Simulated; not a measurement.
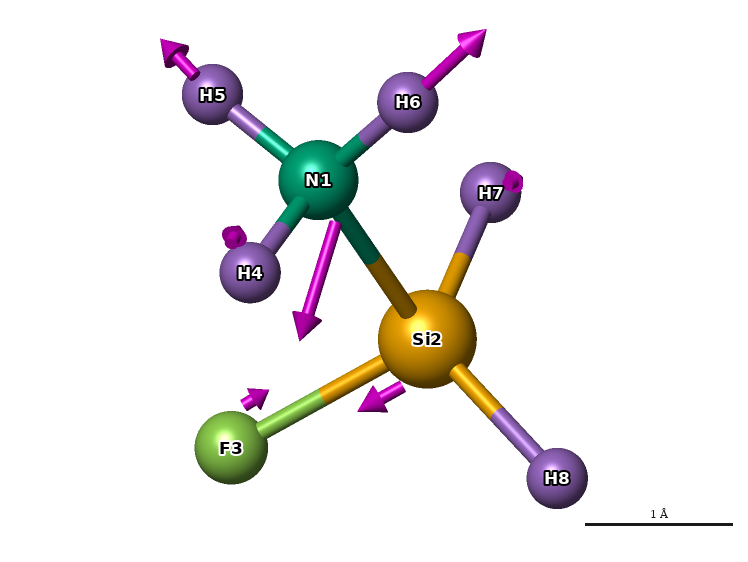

Arrows show the forces on the atoms, 0.3 Å of arrow for 1 eV/Å; forces under a tenth of the largest aren't drawn. Charge +1, singlet. Level of theory: r2SCAN-D4/def2-TZVPP.

Question: On which atom is the force largest, and how large is it?

Answer: On N1: 2.88 eV/Å.

Question: Which bond do the forces act along most?

Answer: N1–H6, now 0.980 Å: the forces push its atoms apart, so a first step downhill lengthens it.

List the force components in the frame of the picture (x right, y up, z towards the viewer), in eV/Å.

| atom | Fx | Fy | Fz |
| --- | --- | --- | --- |
| N1 | −0.83 | −2.71 | 0.49 |
| Si2 | −1.04 | −0.58 | 0.06 |
| F3 | 0.58 | 0.36 | 0.08 |
| H4 | 0.19 | 0.42 | −0.53 |
| H5 | −0.80 | 0.85 | −0.51 |
| H6 | 1.38 | 1.28 | 0.84 |
| H7 | 0.36 | 0.17 | −0.43 |
| H8 | 0.16 | 0.20 | −0.01 |

Time and hardware: the r2SCAN-D4/def2-TZVPP run behind this (8 atoms in its input) took 3.3 s of wall time on 4 threads (processor not recorded). The program was a development build.
